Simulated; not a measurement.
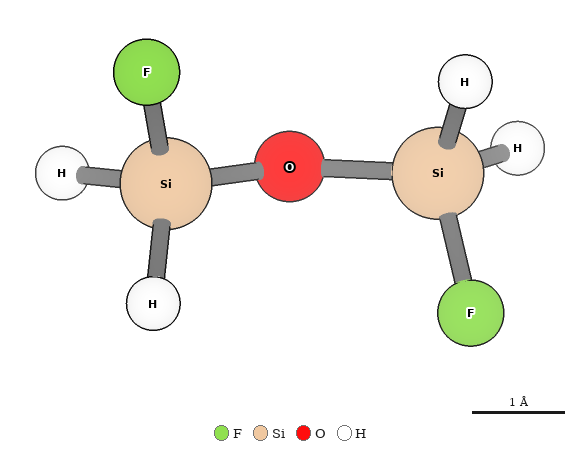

Si$_{2}$H$_{4}$OF$_{2}$ (coarse preliminary run), before the relaxation. The picture is a ball-and-stick view, seen at a tilt.

The start comes from a force field.

The calculation used RKS PBE-D4/def2-SVP.

Input
```yaml
crystal:
  periodic: [false, false, false]
  atoms:
    - {symbol: F, position_ang: [2.044800, 0.000400, 1.213100]}
    - {symbol: Si, position_ang: [1.420900, 0.487300, -0.228400]}
    - {symbol: O, position_ang: [0.043900, -0.400300, -0.559300]}
    - {symbol: Si, position_ang: [-1.348900, -0.571100, 0.108400]}
    - {symbol: F, position_ang: [-2.195600, 0.807700, -0.030500]}
    - {symbol: H, position_ang: [1.098000, 1.951300, -0.200900]}
    - {symbol: H, position_ang: [2.479000, 0.227900, -1.259300]}
    - {symbol: H, position_ang: [-2.134500, -1.602300, -0.642700]}
    - {symbol: H, position_ang: [-1.319200, -0.947200, 1.582500]}
basis:
  gaussian: {orbitals: def2-SVP}
hamiltonian: {xc: pbe, dispersion: d4}
relax: {f_tol: 0.03, max_steps: 200}
```

**Where does the relaxation end?**

The largest move after the best rigid fit is that of F1, 0.53 Å. Largest moves by element: F 0.53 Å, H 0.49 Å, O 0.12 Å, Si 0.12 Å. Some distances before and after: O3–Si4 1.554 → 1.663 Å, Si4–H9 1.522 → 1.497 Å, F1–Si2 1.644 → 1.634 Å, Si4–F5 1.624 → 1.634 Å. Bond angles that change, for instance: Si2–O3–Si4 135.4° → 145.2°, O3–Si4–H9 115.2° → 110.3°, H6–Si2–H7 109.5° → 113.6°. Among other motions, groups turn about O3–Si4 by about 20°. Over 16 geometry steps the energy falls by 0.319 eV. The largest force component goes from 4.5 to 0.015 eV/Å. The forces were under the threshold at step 5 (counted from 0), but the run went on from there.

Step by step:

```tsv
step	E − E(0), eV	largest force component, eV/Å
0	0.0000	4.5330
1	-0.2199	2.2280
2	-0.3036	0.1010
3	-0.3091	0.0736
4	-0.3118	0.0427
5	-0.3133	0.0162
6	-0.3136	0.0122
7	-0.3138	0.0358
8	-0.3141	0.0529
9	-0.3145	0.0769
10	-0.3149	0.1118
11	-0.3154	0.1082
12	-0.3164	0.1048
13	-0.3168	0.1481
14	-0.3174	0.1230
15	-0.3185	0.0106
16	-0.3193	0.0145
```

The structure at the end:

```xyz
9

F     1.9187    0.5081    1.3024
Si    1.4761    0.5459   -0.2699
O     0.0799   -0.3373   -0.4604
Si   -1.4380   -0.6420    0.1474
F    -2.1751    0.7789    0.4750
H     1.2399    1.9757   -0.6435
H     2.5440   -0.1165   -1.0791
H    -2.2173   -1.3465   -0.9156
H    -1.3397   -1.4125    1.4266
```

After the run, drawn alike:

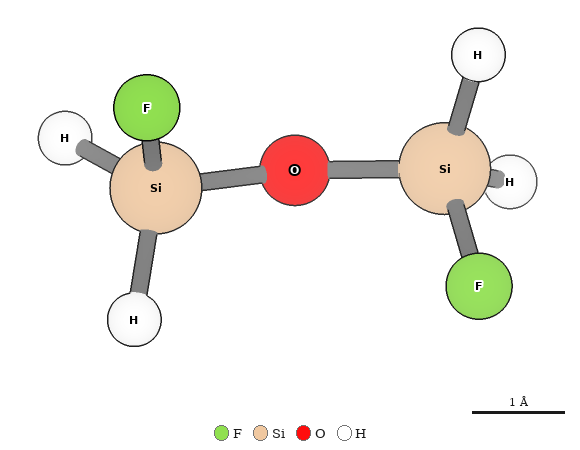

Run time: the run behind this (9 atoms in its input) took 25 s of wall time on 4 threads (processor not recorded). The program was a development build.
